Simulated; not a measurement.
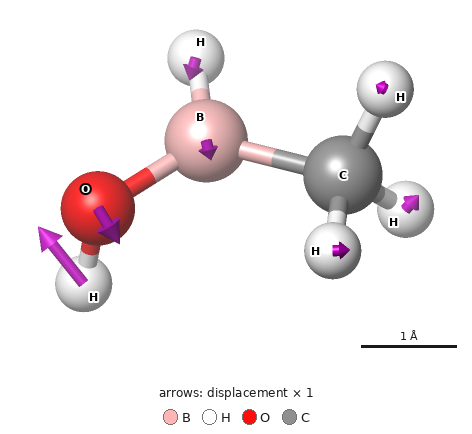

This is a relaxation of CH5BO. The starting structure is drawn; purple arrows show the displacements, at their true length. The two geometries are superimposed by the best rigid fit.

A ball-and-stick model, seen from a free direction.

The run prepares the start of a later molecular dynamics calculation, from a guessed geometry.

Level of theory: RKS B3LYP-D4/STO-3G.

Input
```yaml
crystal:
  periodic: [false, false, false]
  atoms:
    - { symbol: B, position_ang: [0.0, 0.0, 0.0] }
    - { symbol: H, position_ang: [0.0, 0.0, 1.19] }
    - { symbol: O, position_ang: [1.2211, 0.0, -0.705] }
    - { symbol: H, position_ang: [1.5209, -0.9519, -0.8599] }
    - { symbol: C, position_ang: [-1.3856, 0.0, -0.8] }
    - { symbol: H, position_ang: [-1.9458, -0.9305, -0.5708] }
    - { symbol: H, position_ang: [-1.9898, 0.8797, -0.4946] }
    - { symbol: H, position_ang: [-1.1839, 0.0508, -1.8903] }
basis:
  gaussian: { orbitals: STO-3G }
hamiltonian:
  xc: b3lyp
  dispersion: d4
relax:
  f_tol: 0.02
  max_steps: 40
output:
  orbitals: {}
```

Command:
```bash
dft run input.yaml --threads 1 --pin off --max-ram 2048MiB --backend cpu --events-out ev --progress --plain --runs-dir out
```

Q: Which element moves most?

A: Hydrogen: up to 0.78 Å, against 0.45 Å for oxygen.

Q: Describe the change and its energy.

A: H4 moves most after the best rigid fit: 0.78 Å. Largest moves by element: H 0.78 Å, O 0.45 Å, B 0.22 Å, C 0.05 Å. Among the contacts that change: B1–O3 1.410 → 1.358 Å, B1–C5 1.600 → 1.581 Å, B1–H2 1.190 → 1.180 Å, O3–H4 1.010 → 1.018 Å. Bond angles that change, for instance: B1–C5–H8 109.5° → 112.8°, H6–C5–H7 109.4° → 106.3°, O3–B1–C5 120.0° → 117.6°. Among other motions, groups turn about B1–O3 by about 90°. After 9 geometry steps the energy has fallen by 26.9 kcal/mol. The largest force component goes from 0.98 to 0.02 eV/Å. Cost: 9.2 s on 1 thread of Arm Neoverse V2, on a shared host, peak memory 0.11 GiB.

Limits of the set-up: STO-3G is a minimal basis, so the numbers are rough.
